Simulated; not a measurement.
## C4H5N: molecular dynamics (part 1 of 3)

- system: C4H5N
- method: RHF/def2-SVP

It belongs to a series of runs on one base structure; here: dynamics from the start. Figures and captions count atoms from 1; the log counts them from 0 in places.

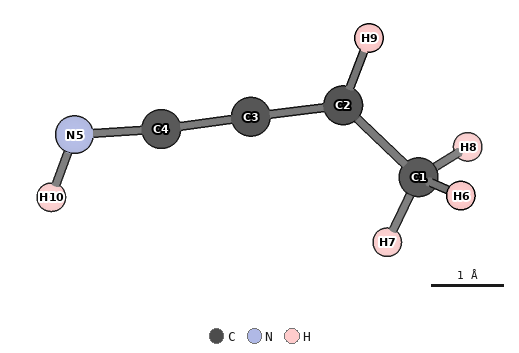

The starting structure (ball-and-stick view, seen at a tilt; atoms are numbered from 1 in the order of the input). Bond lengths as drawn: C–C 1.27 to 1.50 Å, C–H 1.09 Å, C–N 1.22 Å and H–N 1.01 Å.

The input:
```yaml
crystal:
  periodic: [false, false, false]
  atoms:
    - { symbol: C, position_ang: [-1.322629, -1.073163, 0.281551] }
    - { symbol: C, position_ang: [-0.319287, -0.110563, 0.846966] }
    - { symbol: C, position_ang: [0.598886, 0.52743, 0.165591] }
    - { symbol: C, position_ang: [1.484953, 1.139612, -0.511043] }
    - { symbol: "N", position_ang: [2.36469, 1.768148, -1.080392] }
    - { symbol: H, position_ang: [-2.336872, -0.721473, 0.48546] }
    - { symbol: H, position_ang: [-1.200456, -1.193982, -0.792988] }
    - { symbol: H, position_ang: [-1.218224, -2.048878, 0.762118] }
    - { symbol: H, position_ang: [-0.374962, 0.059654, 1.920819] }
    - { symbol: H, position_ang: [2.407099, 1.602114, -2.075182] }
basis:
  gaussian: { orbitals: def2-SVP }
hamiltonian:
  xc: hf
md:
  timestep: 0.25
  n_steps: 100
  ensemble: nvt_langevin
  temperature: 300.0
  initial_velocities: maxwell_boltzmann
  seed: 539277
  friction: 0.02
scf:
  lower_state_search: "off"
```

Hardware: 1 thread of Arm Neoverse V1, 16 GiB of memory available, shared host.

Launched with:
```bash
dft run input.yaml --threads 1 --pin off --max-ram 2048MiB --backend cpu --events-out ev --progress --plain --runs-dir out
```

The program's output:
```
Engine: dft, aarch64-unknown-linux-gnu
Functional definition: HF
  exchange = exact_x
  correlation = 0
these checks for a lower state are left out or cut short: stability, starts, cluster_reference, orbital_swaps, neighbouring_geometries, increment
1095 factors; integrals over basis functions are off by at most 3.8e-4 eV
mean field evaluation 1: about -5672.7549 eV, gradient 3.0e1 eV
mean field evaluation 2: about -5672.9264 eV, gradient 3.0e1 eV
mean field evaluation 4: about -5675.6135 eV, gradient 4.4e0 eV
mean field evaluation 8: about -5675.6890 eV, gradient 5.2e-1 eV
mean field -5675.69206067 eV, -208.5778361074 hartree, gradient 6.8e-6 eV, S^2 0.000000; 0 other end points of the search recorded, 0 dependent functions left out
the calculation of the forces begins
reference -5675.69206067 eV, -208.5778361074 hartree; 18, 18 occupied and 77, 77 virtual orbitals, 1095 factors
md step     0: t =     0.00 fs  T =   270.0 K  F+E_penalty+E_count = -5675.69206067 eV  E_kin = 0.349002 eV  (26 SCF iters)
these checks for a lower state are left out or cut short: stability, starts, cluster_reference, orbital_swaps, neighbouring_geometries, increment
1095 factors; integrals over basis functions are off by at most 3.9e-4 eV
mean field evaluation 16: about -5675.6896 eV, gradient 5.9e-1 eV
mean field -5675.69042771 eV, -208.5777760974 hartree, gradient 1.8e-6 eV, S^2 0.000000; 0 other end points of the search recorded, 0 dependent functions left out
the calculation of the forces begins
reference -5675.69042771 eV, -208.5777760974 hartree; 18, 18 occupied and 77, 77 virtual orbitals, 1095 factors
md step     1: t =     0.25 fs  T =   274.2 K  F+E_penalty+E_count = -5675.69042771 eV  E_kin = 0.354444 eV  (22 SCF iters)
[... from here on the SCF iterations and repeated set-up lines of each step are left out, up to the last step ...]
md step     2: t =     0.50 fs  T =   270.3 K  F+E_penalty+E_count = -5675.68554016 eV  E_kin = 0.349327 eV  (22 SCF iters)
md step     3: t =     0.75 fs  T =   266.8 K  F+E_penalty+E_count = -5675.67734953 eV  E_kin = 0.344829 eV  (22 SCF iters)
md step     4: t =     1.00 fs  T =   248.8 K  F+E_penalty+E_count = -5675.66605111 eV  E_kin = 0.321662 eV  (22 SCF iters)
md step     5: t =     1.25 fs  T =   263.1 K  F+E_penalty+E_count = -5675.65150962 eV  E_kin = 0.340114 eV  (22 SCF iters)
md step     6: t =     1.50 fs  T =   245.4 K  F+E_penalty+E_count = -5675.63381971 eV  E_kin = 0.317260 eV  (22 SCF iters)
md step     7: t =     1.75 fs  T =   238.7 K  F+E_penalty+E_count = -5675.61417783 eV  E_kin = 0.308591 eV  (23 SCF iters)
md step     8: t =     2.00 fs  T =   225.3 K  F+E_penalty+E_count = -5675.59501738 eV  E_kin = 0.291268 eV  (23 SCF iters)
md step     9: t =     2.25 fs  T =   200.7 K  F+E_penalty+E_count = -5675.57875947 eV  E_kin = 0.259473 eV  (23 SCF iters)
md step    10: t =     2.50 fs  T =   181.8 K  F+E_penalty+E_count = -5675.56554116 eV  E_kin = 0.234984 eV  (22 SCF iters)
md step    11: t =     2.75 fs  T =   185.4 K  F+E_penalty+E_count = -5675.55468749 eV  E_kin = 0.239699 eV  (19 SCF iters)
md step    12: t =     3.00 fs  T =   177.3 K  F+E_penalty+E_count = -5675.54650039 eV  E_kin = 0.229222 eV  (18 SCF iters)
md step    13: t =     3.25 fs  T =   173.2 K  F+E_penalty+E_count = -5675.54138904 eV  E_kin = 0.223927 eV  (19 SCF iters)
md step    14: t =     3.50 fs  T =   184.5 K  F+E_penalty+E_count = -5675.53852559 eV  E_kin = 0.238505 eV  (19 SCF iters)
md step    15: t =     3.75 fs  T =   181.2 K  F+E_penalty+E_count = -5675.53692042 eV  E_kin = 0.234241 eV  (19 SCF iters)
md step    16: t =     4.00 fs  T =   191.1 K  F+E_penalty+E_count = -5675.53586459 eV  E_kin = 0.246998 eV  (19 SCF iters)
md step    17: t =     4.25 fs  T =   192.7 K  F+E_penalty+E_count = -5675.53461045 eV  E_kin = 0.249132 eV  (20 SCF iters)
md step    18: t =     4.50 fs  T =   194.2 K  F+E_penalty+E_count = -5675.53235649 eV  E_kin = 0.251075 eV  (23 SCF iters)
md step    19: t =     4.75 fs  T =   199.6 K  F+E_penalty+E_count = -5675.52825710 eV  E_kin = 0.257980 eV  (23 SCF iters)
md step    20: t =     5.00 fs  T =   195.2 K  F+E_penalty+E_count = -5675.52219538 eV  E_kin = 0.252287 eV  (23 SCF iters)
md step    21: t =     5.25 fs  T =   195.8 K  F+E_penalty+E_count = -5675.51418024 eV  E_kin = 0.253084 eV  (23 SCF iters)
md step    22: t =     5.50 fs  T =   184.5 K  F+E_penalty+E_count = -5675.50522620 eV  E_kin = 0.238525 eV  (23 SCF iters)
md step    23: t =     5.75 fs  T =   202.5 K  F+E_penalty+E_count = -5675.49616062 eV  E_kin = 0.261793 eV  (23 SCF iters)
md step    24: t =     6.00 fs  T =   197.6 K  F+E_penalty+E_count = -5675.48714145 eV  E_kin = 0.255427 eV  (23 SCF iters)
md step    25: t =     6.25 fs  T =   203.9 K  F+E_penalty+E_count = -5675.47918524 eV  E_kin = 0.263616 eV  (23 SCF iters)
md step    26: t =     6.50 fs  T =   187.3 K  F+E_penalty+E_count = -5675.47379485 eV  E_kin = 0.242166 eV  (23 SCF iters)
md step    27: t =     6.75 fs  T =   181.4 K  F+E_penalty+E_count = -5675.47060630 eV  E_kin = 0.234463 eV  (23 SCF iters)
md step    28: t =     7.00 fs  T =   172.8 K  F+E_penalty+E_count = -5675.46867352 eV  E_kin = 0.223368 eV  (23 SCF iters)
md step    29: t =     7.25 fs  T =   168.2 K  F+E_penalty+E_count = -5675.46839041 eV  E_kin = 0.217401 eV  (23 SCF iters)
md step    30: t =     7.50 fs  T =   171.4 K  F+E_penalty+E_count = -5675.47000140 eV  E_kin = 0.221517 eV  (23 SCF iters)
md step    31: t =     7.75 fs  T =   167.9 K  F+E_penalty+E_count = -5675.47296129 eV  E_kin = 0.217050 eV  (23 SCF iters)
md step    32: t =     8.00 fs  T =   166.5 K  F+E_penalty+E_count = -5675.47678459 eV  E_kin = 0.215204 eV  (20 SCF iters)
md step    33: t =     8.25 fs  T =   184.0 K  F+E_penalty+E_count = -5675.48105874 eV  E_kin = 0.237778 eV  (19 SCF iters)
md step    34: t =     8.50 fs  T =   172.9 K  F+E_penalty+E_count = -5675.48514397 eV  E_kin = 0.223483 eV  (20 SCF iters)
md step    35: t =     8.75 fs  T =   167.1 K  F+E_penalty+E_count = -5675.48917220 eV  E_kin = 0.215950 eV  (19 SCF iters)
md step    36: t =     9.00 fs  T =   171.2 K  F+E_penalty+E_count = -5675.49292151 eV  E_kin = 0.221324 eV  (19 SCF iters)
md step    37: t =     9.25 fs  T =   170.1 K  F+E_penalty+E_count = -5675.49609081 eV  E_kin = 0.219931 eV  (19 SCF iters)
md step    38: t =     9.50 fs  T =   182.6 K  F+E_penalty+E_count = -5675.49952010 eV  E_kin = 0.236051 eV  (19 SCF iters)
md step    39: t =     9.75 fs  T =   178.3 K  F+E_penalty+E_count = -5675.50399404 eV  E_kin = 0.230505 eV  (19 SCF iters)
md step    40: t =    10.00 fs  T =   194.8 K  F+E_penalty+E_count = -5675.50849579 eV  E_kin = 0.251854 eV  (18 SCF iters)
md step    41: t =    10.25 fs  T =   196.5 K  F+E_penalty+E_count = -5675.51214562 eV  E_kin = 0.253960 eV  (18 SCF iters)
md step    42: t =    10.50 fs  T =   191.7 K  F+E_penalty+E_count = -5675.51553555 eV  E_kin = 0.247845 eV  (18 SCF iters)
md step    43: t =    10.75 fs  T =   200.4 K  F+E_penalty+E_count = -5675.51880594 eV  E_kin = 0.259076 eV  (18 SCF iters)
md step    44: t =    11.00 fs  T =   208.8 K  F+E_penalty+E_count = -5675.52160829 eV  E_kin = 0.269941 eV  (21 SCF iters)
md step    45: t =    11.25 fs  T =   198.9 K  F+E_penalty+E_count = -5675.52379979 eV  E_kin = 0.257072 eV  (22 SCF iters)
md step    46: t =    11.50 fs  T =   220.3 K  F+E_penalty+E_count = -5675.52591837 eV  E_kin = 0.284787 eV  (22 SCF iters)
md step    47: t =    11.75 fs  T =   242.3 K  F+E_penalty+E_count = -5675.52826679 eV  E_kin = 0.313244 eV  (22 SCF iters)
md step    48: t =    12.00 fs  T =   227.0 K  F+E_penalty+E_count = -5675.53038018 eV  E_kin = 0.293428 eV  (22 SCF iters)
md step    49: t =    12.25 fs  T =   228.5 K  F+E_penalty+E_count = -5675.53305837 eV  E_kin = 0.295367 eV  (22 SCF iters)
md step    50: t =    12.50 fs  T =   252.3 K  F+E_penalty+E_count = -5675.53682881 eV  E_kin = 0.326117 eV  (22 SCF iters)
md step    51: t =    12.75 fs  T =   247.7 K  F+E_penalty+E_count = -5675.54013236 eV  E_kin = 0.320160 eV  (22 SCF iters)
md step    52: t =    13.00 fs  T =   242.4 K  F+E_penalty+E_count = -5675.54148049 eV  E_kin = 0.313280 eV  (22 SCF iters)
md step    53: t =    13.25 fs  T =   253.2 K  F+E_penalty+E_count = -5675.54052450 eV  E_kin = 0.327266 eV  (22 SCF iters)
md step    54: t =    13.50 fs  T =   246.8 K  F+E_penalty+E_count = -5675.53734111 eV  E_kin = 0.318954 eV  (22 SCF iters)
md step    55: t =    13.75 fs  T =   251.9 K  F+E_penalty+E_count = -5675.53228395 eV  E_kin = 0.325592 eV  (22 SCF iters)
md step    56: t =    14.00 fs  T =   233.6 K  F+E_penalty+E_count = -5675.52622214 eV  E_kin = 0.301891 eV  (22 SCF iters)
md step    57: t =    14.25 fs  T =   245.3 K  F+E_penalty+E_count = -5675.51937181 eV  E_kin = 0.317011 eV  (22 SCF iters)
md step    58: t =    14.50 fs  T =   242.8 K  F+E_penalty+E_count = -5675.51170988 eV  E_kin = 0.313824 eV  (22 SCF iters)
md step    59: t =    14.75 fs  T =   248.5 K  F+E_penalty+E_count = -5675.50464087 eV  E_kin = 0.321257 eV  (22 SCF iters)
md step    60: t =    15.00 fs  T =   253.4 K  F+E_penalty+E_count = -5675.49821832 eV  E_kin = 0.327543 eV  (22 SCF iters)
md step    61: t =    15.25 fs  T =   258.9 K  F+E_penalty+E_count = -5675.49126361 eV  E_kin = 0.334655 eV  (22 SCF iters)
md step    62: t =    15.50 fs  T =   266.8 K  F+E_penalty+E_count = -5675.48498914 eV  E_kin = 0.344845 eV  (22 SCF iters)
md step    63: t =    15.75 fs  T =   258.4 K  F+E_penalty+E_count = -5675.48040585 eV  E_kin = 0.334059 eV  (22 SCF iters)
md step    64: t =    16.00 fs  T =   274.5 K  F+E_penalty+E_count = -5675.47581965 eV  E_kin = 0.354862 eV  (22 SCF iters)
md step    65: t =    16.25 fs  T =   271.0 K  F+E_penalty+E_count = -5675.47051831 eV  E_kin = 0.350232 eV  (22 SCF iters)
md step    66: t =    16.50 fs  T =   279.1 K  F+E_penalty+E_count = -5675.46392104 eV  E_kin = 0.360804 eV  (22 SCF iters)
md step    67: t =    16.75 fs  T =   276.3 K  F+E_penalty+E_count = -5675.45504865 eV  E_kin = 0.357082 eV  (22 SCF iters)
md step    68: t =    17.00 fs  T =   272.1 K  F+E_penalty+E_count = -5675.44447882 eV  E_kin = 0.351693 eV  (22 SCF iters)
md step    69: t =    17.25 fs  T =   269.3 K  F+E_penalty+E_count = -5675.43146805 eV  E_kin = 0.348150 eV  (19 SCF iters)
md step    70: t =    17.50 fs  T =   255.2 K  F+E_penalty+E_count = -5675.41657346 eV  E_kin = 0.329926 eV  (19 SCF iters)
md step    71: t =    17.75 fs  T =   228.9 K  F+E_penalty+E_count = -5675.40164844 eV  E_kin = 0.295813 eV  (19 SCF iters)
md step    72: t =    18.00 fs  T =   217.0 K  F+E_penalty+E_count = -5675.38851210 eV  E_kin = 0.280439 eV  (19 SCF iters)
md step    73: t =    18.25 fs  T =   219.9 K  F+E_penalty+E_count = -5675.37939555 eV  E_kin = 0.284236 eV  (19 SCF iters)
md step    74: t =    18.50 fs  T =   215.5 K  F+E_penalty+E_count = -5675.37493372 eV  E_kin = 0.278515 eV  (22 SCF iters)
md step    75: t =    18.75 fs  T =   224.5 K  F+E_penalty+E_count = -5675.37515019 eV  E_kin = 0.290197 eV  (22 SCF iters)
md step    76: t =    19.00 fs  T =   214.4 K  F+E_penalty+E_count = -5675.37932167 eV  E_kin = 0.277154 eV  (22 SCF iters)
md step    77: t =    19.25 fs  T =   219.0 K  F+E_penalty+E_count = -5675.38734178 eV  E_kin = 0.283040 eV  (22 SCF iters)
md step    78: t =    19.50 fs  T =   226.8 K  F+E_penalty+E_count = -5675.39815626 eV  E_kin = 0.293182 eV  (22 SCF iters)
md step    79: t =    19.75 fs  T =   234.0 K  F+E_penalty+E_count = -5675.41029826 eV  E_kin = 0.302468 eV  (22 SCF iters)
md step    80: t =    20.00 fs  T =   249.0 K  F+E_penalty+E_count = -5675.42380403 eV  E_kin = 0.321867 eV  (22 SCF iters)
md step    81: t =    20.25 fs  T =   284.5 K  F+E_penalty+E_count = -5675.43706978 eV  E_kin = 0.367710 eV  (22 SCF iters)
md step    82: t =    20.50 fs  T =   301.7 K  F+E_penalty+E_count = -5675.44679622 eV  E_kin = 0.390037 eV  (22 SCF iters)
md step    83: t =    20.75 fs  T =   295.1 K  F+E_penalty+E_count = -5675.45118886 eV  E_kin = 0.381438 eV  (22 SCF iters)
md step    84: t =    21.00 fs  T =   283.9 K  F+E_penalty+E_count = -5675.44983778 eV  E_kin = 0.366979 eV  (22 SCF iters)
md step    85: t =    21.25 fs  T =   267.5 K  F+E_penalty+E_count = -5675.44338839 eV  E_kin = 0.345809 eV  (22 SCF iters)
md step    86: t =    21.50 fs  T =   250.9 K  F+E_penalty+E_count = -5675.43328436 eV  E_kin = 0.324361 eV  (22 SCF iters)
md step    87: t =    21.75 fs  T =   245.7 K  F+E_penalty+E_count = -5675.41932411 eV  E_kin = 0.317553 eV  (22 SCF iters)
md step    88: t =    22.00 fs  T =   241.3 K  F+E_penalty+E_count = -5675.40211221 eV  E_kin = 0.311962 eV  (22 SCF iters)
md step    89: t =    22.25 fs  T =   226.2 K  F+E_penalty+E_count = -5675.38371212 eV  E_kin = 0.292399 eV  (22 SCF iters)
md step    90: t =    22.50 fs  T =   189.0 K  F+E_penalty+E_count = -5675.36652567 eV  E_kin = 0.244348 eV  (22 SCF iters)
md step    91: t =    22.75 fs  T =   180.7 K  F+E_penalty+E_count = -5675.35333308 eV  E_kin = 0.233565 eV  (23 SCF iters)
md step    92: t =    23.00 fs  T =   188.5 K  F+E_penalty+E_count = -5675.34534613 eV  E_kin = 0.243708 eV  (22 SCF iters)
md step    93: t =    23.25 fs  T =   187.7 K  F+E_penalty+E_count = -5675.34279279 eV  E_kin = 0.242605 eV  (19 SCF iters)
md step    94: t =    23.50 fs  T =   184.8 K  F+E_penalty+E_count = -5675.34651260 eV  E_kin = 0.238902 eV  (19 SCF iters)
md step    95: t =    23.75 fs  T =   186.4 K  F+E_penalty+E_count = -5675.35693319 eV  E_kin = 0.240883 eV  (19 SCF iters)
md step    96: t =    24.00 fs  T =   215.2 K  F+E_penalty+E_count = -5675.37324806 eV  E_kin = 0.278175 eV  (19 SCF iters)
md step    97: t =    24.25 fs  T =   245.8 K  F+E_penalty+E_count = -5675.39505317 eV  E_kin = 0.317660 eV  (18 SCF iters)
md step    98: t =    24.50 fs  T =   266.1 K  F+E_penalty+E_count = -5675.42018313 eV  E_kin = 0.343911 eV  (22 SCF iters)
md step    99: t =    24.75 fs  T =   288.2 K  F+E_penalty+E_count = -5675.44482575 eV  E_kin = 0.372576 eV  (22 SCF iters)
these checks for a lower state are left out or cut short: stability, starts, cluster_reference, orbital_swaps, neighbouring_geometries, increment
1095 factors; integrals over basis functions are off by at most 4.4e-4 eV
mean field -5675.46718739 eV, -208.5695721669 hartree, gradient 2.0e-6 eV, S^2 0.000000; 0 other end points of the search recorded, 0 dependent functions left out
the calculation of the forces begins
reference -5675.46718739 eV, -208.5695721669 hartree; 18, 18 occupied and 77, 77 virtual orbitals, 1095 factors
md step   100: t =    25.00 fs  T =   310.3 K  F+E_penalty+E_count = -5675.46718739 eV  E_kin = 0.401132 eV  (31 SCF iters)
```

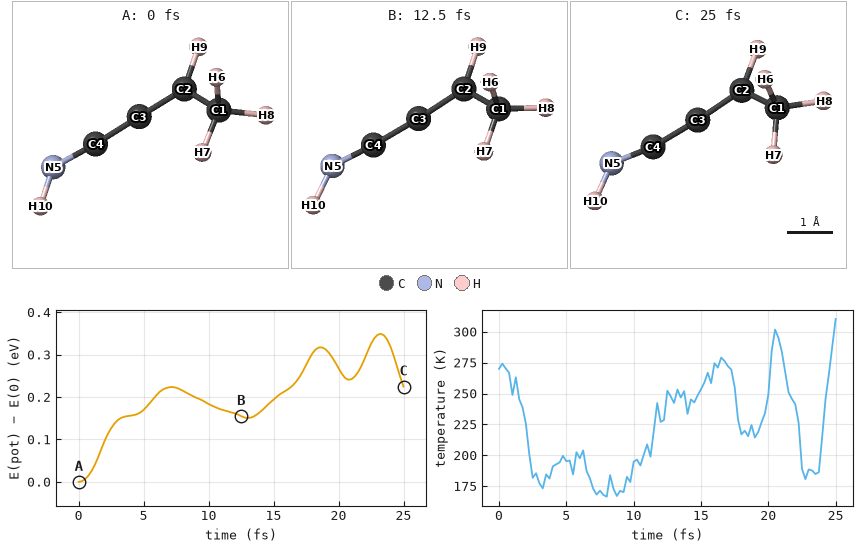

Frames of the molecular dynamics (ball-and-stick, seen at a tilt) above the curves, on which the letters mark them. The trajectory kept here has 101 frames over 25 fs. The temperature starts at 270 K, ranges from 166 to 310 K and averages 245 K over the second half. The potential energy ends 0.225 eV above its first value. After an unweighted best fit of the last frame on the first, the root-mean-square displacement is 0.18 Å.

```
Total energy: -5675.46718739 eV, -208.5695721669 hartree
Atom 0 at    -1.311393    -1.066158     0.333403 Å, force     0.059694    -0.107715     0.222308 eV/Å
Atom 1 at    -0.236133    -0.155817     0.822214 Å, force    -0.979523    -1.169224     1.613560 eV/Å
Atom 2 at     0.560878     0.494264     0.059875 Å, force     2.438775     1.968637    -1.688724 eV/Å
Atom 3 at     1.417904     1.185146    -0.615320 Å, force    -2.288934    -1.752859     2.599035 eV/Å
Atom 4 at     2.286439     1.905291    -1.027287 Å, force     1.121086     0.896486    -0.978297 eV/Å
Atom 5 at    -2.273586    -0.571241     0.450461 Å, force    -0.240476    -0.133022    -0.200538 eV/Å
Atom 6 at    -1.138226    -1.410295    -0.677814 Å, force    -0.160924     0.359023    -0.392837 eV/Å
Atom 7 at    -1.304598    -1.953023     0.938898 Å, force    -0.264136    -0.533118     0.524249 eV/Å
Atom 8 at    -0.131076    -0.097703     1.932982 Å, force    -0.053101     0.186906    -0.977797 eV/Å
Atom 9 at     2.292854     1.906903    -2.025635 Å, force     0.367539     0.284886    -0.720958 eV/Å
Dipole moment:    -0.371032    -0.316217    -0.115414 e Å
Checks for a lower state left out: stability, starts, cluster_reference, orbital_swaps, neighbouring_geometries, increment
```

Trajectory as extended XYZ (Å, eV, eV/Å), 45 of the 101 frames kept, from step=0 to step=100:
```
10
Properties=species:S:1:pos:R:3:forces:R:3 step=0 time_fs=0.0 energy=-5675.69206 temperature=270.0
C    -1.3226   -1.0732    0.2816    0.0024  -0.0015  -0.0002
C    -0.3193   -0.1106    0.8470    0.0002   0.0004   0.0016
C     0.5989    0.5274    0.1656    0.0027   0.0032  -0.0019
C     1.4850    1.1396   -0.5110   -0.0015  -0.0020   0.0006
N     2.3647    1.7681   -1.0804    0.0005  -0.0008  -0.0018
H    -2.3369   -0.7215    0.4855    0.0009   0.0010   0.0004
H    -1.2005   -1.1940   -0.7930   -0.0012   0.0004   0.0032
H    -1.2182   -2.0489    0.7621   -0.0009  -0.0013  -0.0019
H    -0.3750    0.0597    1.9208   -0.0010   0.0006  -0.0040
H     2.4071    1.6021   -2.0752   -0.0019   0.0000   0.0041
```

The run behind this (10 atoms in its input) took 2.7 min of wall time on one thread of Arm Neoverse V1. The machine was shared with other jobs. The program was a development build.
